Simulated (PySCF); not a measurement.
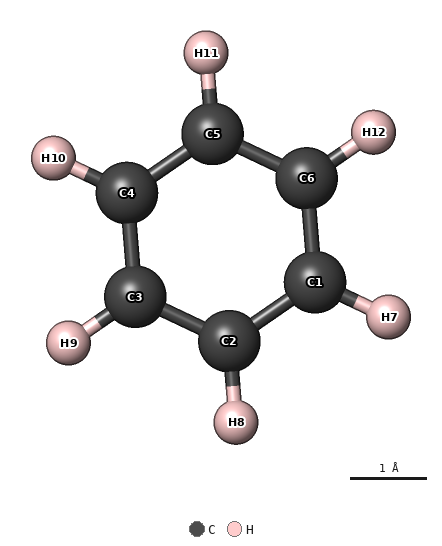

Fig. 1: The input geometry (ball-and-stick view, seen on its broad side; atoms are numbered from 1 in the order of the input).

## Run report: C6H6, NMR shielding calculation

C6H6, SMILES c1ccccc1, computed with GIAO KT3/pcSseg-2 NMR shielding, non-relativistic, gas phase (PySCF 2.14.0).

The geometry comes from this level: PBE0-D3(BJ)/def2-TZVP. Figures and captions count atoms from 1; the log counts them from 0 in places.

### Input file
```
{"job": {"kind": "nmr", "xc": "KT3", "basis": "pcSseg-2", "pop": false}, "charge": 0, "multiplicity": 1}
C      0.343344     0.662482    -1.170329
C      0.849573    -0.604906    -0.920085
C      0.509434    -1.271188     0.248657
C     -0.338103    -0.669312     1.167689
C     -0.843822     0.598597     0.918532
C     -0.503299     1.264342    -0.250265
H      0.609591     1.182444    -2.083552
H      1.511914    -1.075049    -1.638032
H      0.906165    -2.261007     0.443801
H     -0.602362    -1.188083     2.082172
H     -1.504447     1.069340     1.637684
H     -0.899056     2.254632    -0.444894
```

The first line tells a small driver script what to run in PySCF; the rest is the geometry in Å.

Run as:
```bash
OMP_NUM_THREADS=2 python <driver script> task.json out
```

### Output
```
coarse grid: 10240 points
cycle   1  E = -236.1129771466  dE =  7.475e-01  |g| = 4.973e-01  |ddm| = 3.871e+00
cycle   2  E = -236.0244425996  dE =  8.853e-02  |g| = 7.583e-01  |ddm| = 1.036e+00
cycle   3  E = -236.1855548861  dE = -1.611e-01  |g| = 5.316e-02  |ddm| = 6.127e-01
cycle   4  E = -236.1861763450  dE = -6.215e-04  |g| = 7.244e-03  |ddm| = 6.611e-02
cycle   5  E = -236.1861881472  dE = -1.180e-05  |g| = 8.173e-04  |ddm| = 1.141e-02
cycle   6  E = -236.1861882831  dE = -1.359e-07  |g| = 4.491e-04  |ddm| = 1.075e-03
final grid: 99480 points
cycle   7  E = -236.1952793175  dE = -3.449e-04  |g| = 2.672e-03  |ddm| = 5.052e-01
cycle   8  E = -236.1952792306  dE =  8.684e-08  |g| = 1.868e-03  |ddm| = 3.394e-03
cycle   9  E = -236.1952792661  dE = -3.542e-08  |g| = 1.773e-03  |ddm| = 2.564e-03
cycle  10  E = -236.1952800886  dE = -8.225e-07  |g| = 5.513e-04  |ddm| = 1.513e-03
cycle  11  E = -236.1952801756  dE = -8.703e-08  |g| = 8.306e-05  |ddm| = 4.349e-04
cycle  12  E = -236.1952801773  dE = -1.725e-09  |g| = 2.809e-05  |ddm| = 8.407e-05
cycle  13  E = -236.1952801775  dE = -1.849e-10  |g| = 5.925e-06  |ddm| = 2.307e-05
```

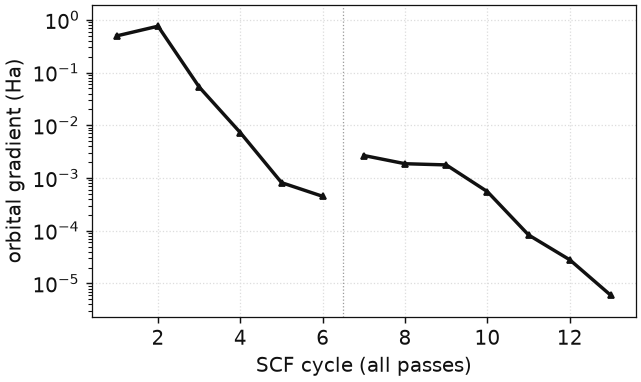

Fig. 2: Convergence of the self-consistent field: orbital gradient against the SCF cycle. The dotted line marks the change from a coarse to the final integration grid. The first 6 cycles use a coarse grid, the final grid takes over at cycle 7, and the field converges after 13 cycles in all.

```
converged SCF energy = -236.1952801775

GIAO shielding tensors (ppm)
atom      isotropic    diamagn.    paramagn.     s11        s22        s33       span
  0 C       56.720     257.118    -200.397    -48.954     48.157    170.957    219.911
  1 C       56.710     257.076    -200.367    -48.870     47.998    171.001    219.871
  2 C       56.716     257.109    -200.393    -48.962     48.157    170.952    219.914
  3 C       56.697     257.100    -200.403    -48.934     48.035    170.991    219.925
  4 C       56.728     257.107    -200.379    -48.906     48.132    170.959    219.865
  5 C       56.700     257.101    -200.400    -48.919     48.024    170.997    219.915
  6 H       24.200      30.334      -6.134     21.250     24.109     27.240      5.990
  7 H       24.207      30.320      -6.113     21.245     24.125     27.250      6.005
  8 H       24.200      30.323      -6.123     21.250     24.109     27.242      5.992
  9 H       24.203      30.331      -6.128     21.249     24.116     27.245      5.996
 10 H       24.203      30.347      -6.144     21.246     24.118     27.246      6.001
 11 H       24.204      30.345      -6.142     21.249     24.117     27.245      5.996
```

### Summary

```json
{"quantity": "outcome", "value": "converged"}
{"quantity": "total energy", "value": "−236.195280 hartree"}
{"quantity": "HOMO", "value": "−6.31 eV"}
{"quantity": "LUMO", "value": "−1.08 eV"}
{"quantity": "dipole moment", "value": "0.00 D"}
{"quantity": "isotropic shielding, C", "value": "56.7 ppm"}
{"quantity": "isotropic shielding, H", "value": "24.2 ppm"}
{"quantity": "hardware", "value": "2 CPU threads, shared host"}
{"quantity": "wall time", "value": "70 s (CPU time 2.4 min)"}
{"quantity": "peak memory", "value": "1.6 GiB"}
```

Hardware used: 2 threads of AMD EPYC. The machine was shared with other jobs.
